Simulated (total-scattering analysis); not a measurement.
# Glassy 18HfO₂–82SiO₂ (mol %): neighbours and angles

Glassy 18HfO₂–82SiO₂ (mol %) at 300 K, in a periodic box of 66 atoms; ab initio molecular dynamics, DFT, PBE, plane waves, PAW, Langevin thermostat, no spin, fixed volume, run in the unnamed code. The density is 3.26 g/cm³, the mean pressure −2.6 GPa. All curves are averages over 1.7 ps. That is long enough for bond lengths and angles, too short for slow changes of the network. How it was made: atoms packed at random with minimum distances, then run at 3200, 1980 and 1060 K in turn at this level with a cheaper basis. In so few picoseconds a glass can't settle as a real one does; its structure stays closer to the melt's.

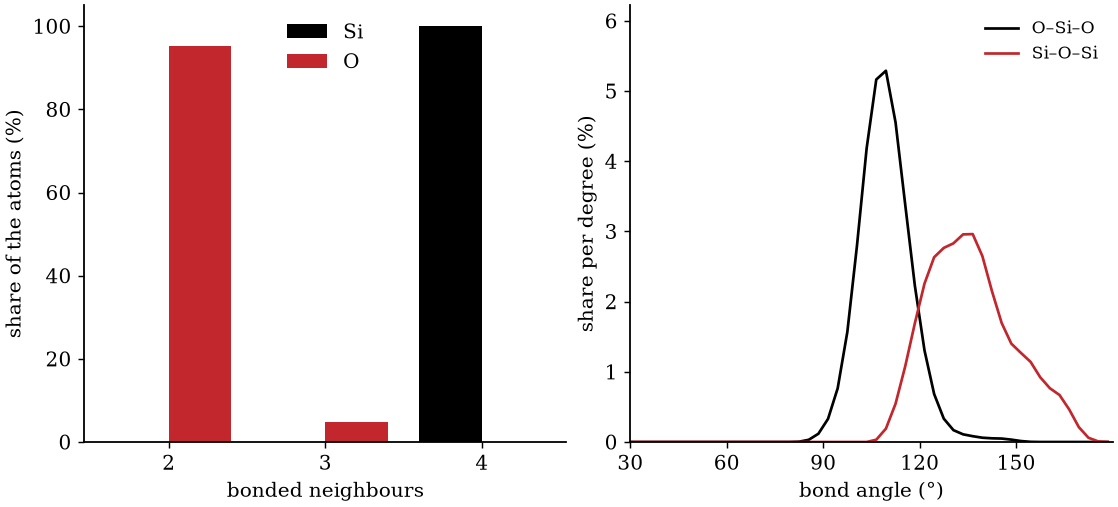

Two atoms count as bonded up to 2.56 Å for Hf–O and 2.10 Å for Si–O, each the first minimum of its pair function. Hf has no bars, having too few atoms. All Si atoms have four neighbours. 95 % of the O atoms have two neighbours (2.05 on average). The O–Si–O angle is most often about 108°, near the 109.5° in a regular tetrahedron. The Si–O–Si angle is most common between 124° and 140°, the angle at the corner that two polyhedra share.

Unless a measurement is named, the values are calculated.

Cost of the run (unnamed code, dynamics of 1500 steps, PBE, Hf2Si9O22, 66 atoms, k-mesh 1×1×1, cutoff 420 eV): 6.5 min of wall time on 1 × NVIDIA GB200 (shared by up to 3 runs) with 16 threads of Arm Neoverse V2, shared host.
